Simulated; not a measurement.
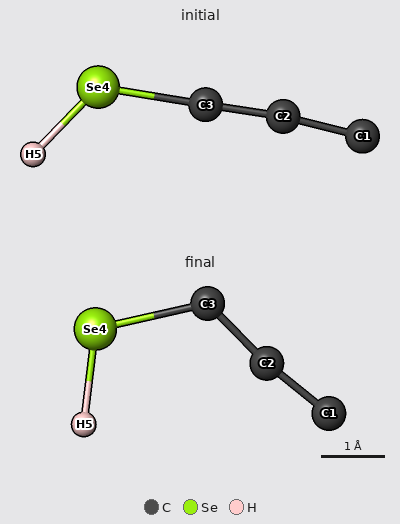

The structure of C3HSe (charge −1) before (top) and after (bottom) a relaxation, at one scale.

The picture is a ball-and-stick view, seen face on.



All numbers below come from RKS PBE-D4/def2-SVPD. Settings: force threshold 0.03 eV/Å; at most 250 steps.

Describe what moved and what it gained.

Answer. After 11 accepted moves (12 points after the start) the energy has fallen by 105.8 kJ/mol. The largest force component goes from 4.2 to 0.0075 eV/Å. The line search rejected the trial step at point 11 of the run, counted from 0. The largest move after the best rigid fit is that of H5, 0.90 Å. By element the largest moves are H 0.90 Å, C 0.78 Å, Se 0.10 Å. Near-neighbour distances that change, for instance: C3–Se4 1.757 → 1.858 Å, C2–C3 1.264 → 1.359 Å, Se4–H5 1.510 → 1.550 Å, C1–C2 1.326 → 1.289 Å. Among the angles between lasting bonds that change: C2–C3–Se4 179.2° → 122.0°, C3–Se4–H5 124.8° → 109.6°. Cost: 43 s on 2 threads of Intel Xeon Platinum 8259CL @ 2.50GHz (shared host).
